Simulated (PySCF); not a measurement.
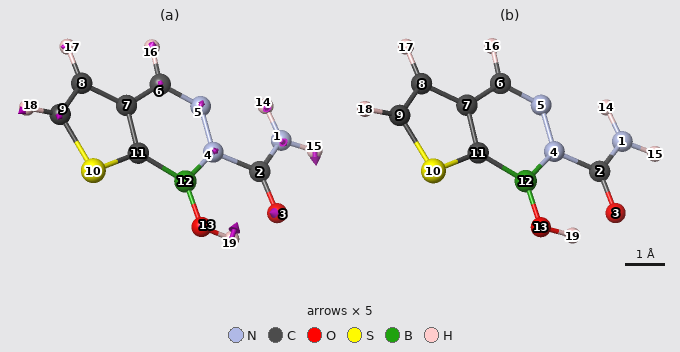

The structure of C₆H₆BN₃O₂S before (left) and after (right) a relaxation, at one scale. The purple arrows give the displacements, magnified 5 times.

The picture is a ball-and-stick view, seen at a tilt.

The start comes from GFN2-xTB. Its atoms were then displaced at random by about 0.01 Å.

Method: PBE0-D3(BJ)/def2-SVP geometry optimisation, gas phase in PySCF. 

Question: Describe what moved and what it gained.

Answer: After 13 geometry steps the energy has fallen by 17.3 kJ/mol. The largest move after the best rigid fit is that of H19, 0.11 Å. Largest moves by element: H 0.11 Å, O 0.06 Å, N 0.06 Å, C 0.04 Å, B 0.02 Å, S 0.01 Å. Among the contacts that change: O13–H19 0.947 → 0.985 Å, C8–C9 1.337 → 1.368 Å, C2–N4 1.444 → 1.415 Å, N4–B12 1.448 → 1.477 Å. Bond angles that change, for instance: B12–O13–H19 114.7° → 107.6°, H14–N1–H15 119.0° → 123.3°, C2–N1–H14 121.3° → 118.6°.

The PBE0-D3(BJ)/def2-SVP geometry optimisation behind this (19 atoms in its input) took 8.3 min (wall time) on one thread of Intel Xeon 6975P-C, with a peak memory of 1.2 GiB. The host was shared with other jobs, which can slow a run.
